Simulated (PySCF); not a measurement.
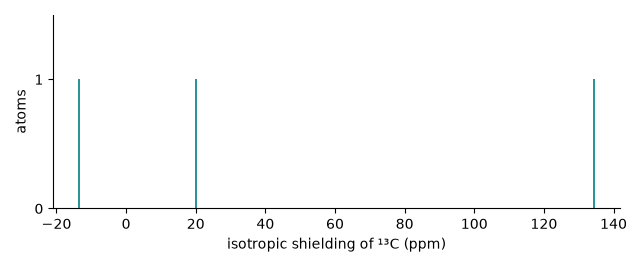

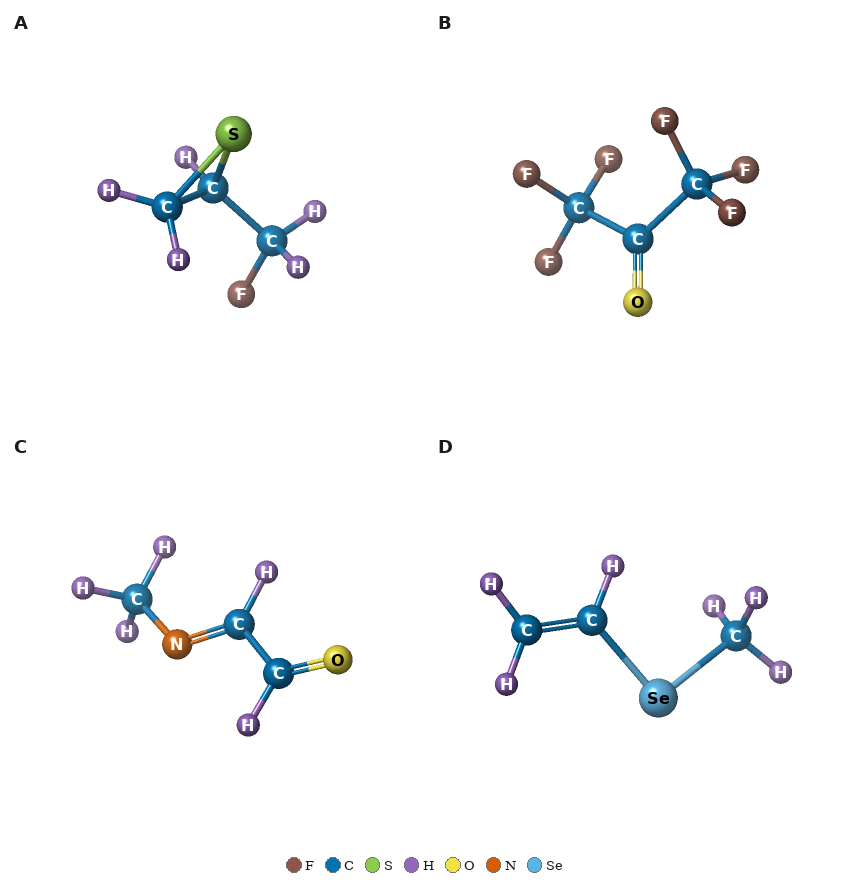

The sticks are computed shieldings of one of the molecules, for one fixed geometry (GFN2-xTB) with near-equal lines merged to their mean. Low shielding means a high chemical shift. Method: GIAO PBE0/pcSseg-1 NMR shielding, non-relativistic, gas phase (PySCF 2.14.0).

Question: Match the spectrum to a structure.

Answer: C, `C/N=C/C=O`. Its 3 C atoms give lines at −13.5, 20.0, 134.3 ppm.

The geometry is semi-empirical. Around Se such bond lengths and angles can be off by a tenth of an ångström or more and by several degrees, and values that hang on the shape move with them.

Cost: 4 timed runs behind this (PBE0/pcSseg-1 NMR shielding; inputs of 10 atoms) took 7.3 to 17 s of wall time each, on one thread (processor not recorded).
